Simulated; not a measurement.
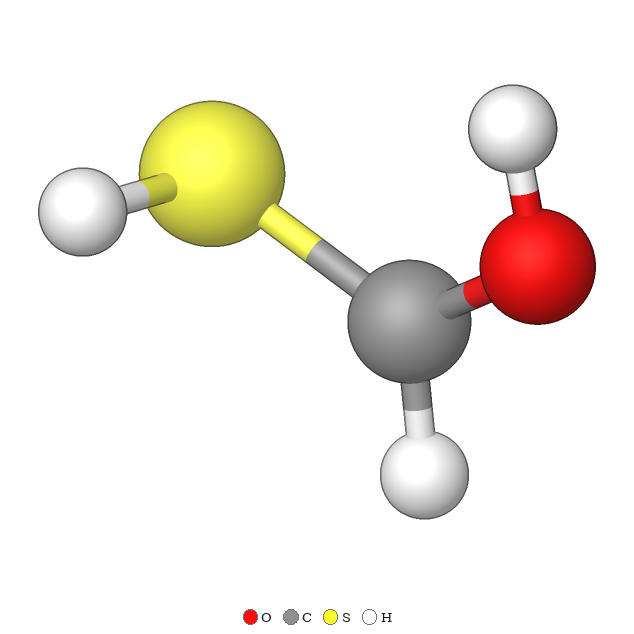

State: neutral, doublet. Computed geometry: PBE0-D4/def2-TZVP optimisation. No frequency run is at hand to confirm it as a minimum. Level of theory: UHF-CCSD(T), frozen core/def2-TZVPP.

Computed properties:

The species is CH3OS.
- ⟨S²⟩ of the determinant: 0.768
- T1 diagnostic: 0.017

Run time: the CCSD(T)/def2-TZVPP run behind this (6 atoms in its input) took 51 s on 2 threads of Arm Neoverse V2. The host was shared with other jobs. The program was a development build.
